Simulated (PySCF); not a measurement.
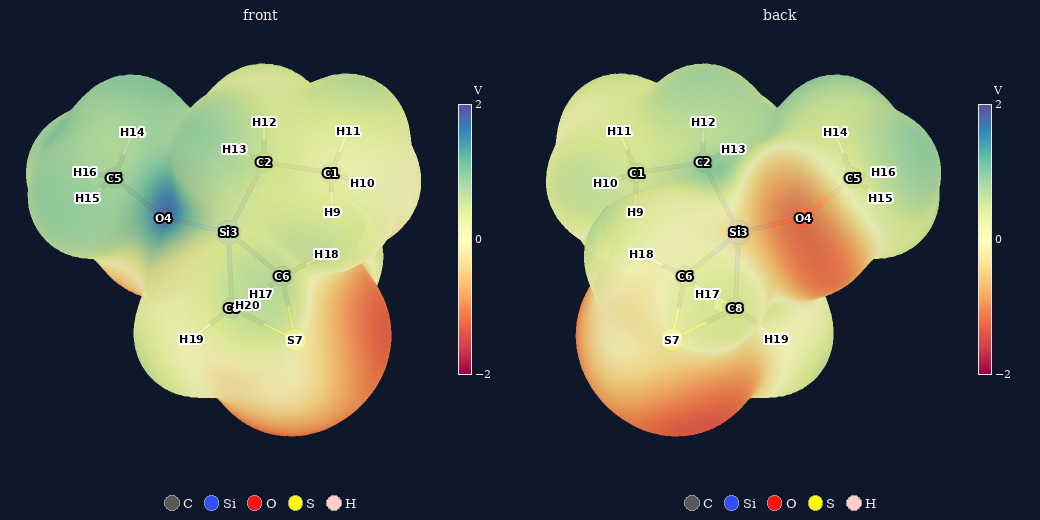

The picture shows: C$_{5}$H$_{12}$OSSi. The electrostatic potential painted on the density surface at 0.002 e/bohr³, seen from the front and from behind; red is negative and blue positive.

Geometry: GFN2-xTB.

Computed with PySCF 2.14.0, PBE0/pcSseg-1, SCF density, gas phase, non-relativistic.

| atom | x (Å) | y (Å) | z (Å) |
| --- | --- | --- | --- |
| C | 2.4188 | -0.2051 | 0.2267 |
| C | 1.2361 | 0.7425 | 0.0359 |
| Si | -0.4223 | -0.1312 | -0.3100 |
| O | -1.6174 | 0.8586 | -0.7874 |
| C | -1.9051 | 2.1643 | -0.3780 |
| C | -0.3670 | -1.5988 | -1.5205 |
| S | -0.4560 | -2.8200 | -0.1548 |
| C | -0.8530 | -1.4537 | 1.0093 |
| H | 2.2405 | -0.8823 | 1.0576 |
| H | 2.5764 | -0.8034 | -0.6666 |
| H | 3.3303 | 0.3540 | 0.4290 |
| H | 1.4557 | 1.4218 | -0.7906 |
| H | 1.1355 | 1.3664 | 0.9272 |
| H | -1.0023 | 2.7770 | -0.3748 |
| H | -2.3369 | 2.1646 | 0.6245 |
| H | -2.6252 | 2.5821 | -1.0813 |
| H | -1.2242 | -1.7188 | -2.1766 |
| H | 0.5423 | -1.7488 | -2.0927 |
| H | -1.8979 | -1.5254 | 1.3029 |
| H | -0.2336 | -1.5332 | 1.8979 |

> Where is the surface potential most negative and most positive?

The most negative region (about −1.3 V) lies over S7, the most positive (about +1.5 V) over Si3.

The PBE0/pcSseg-1 NMR shielding run behind this (20 atoms in its input) needed 93 s on one thread of Arm Neoverse N1, with a peak memory of 1 GiB. The host was shared, so the time is rough.
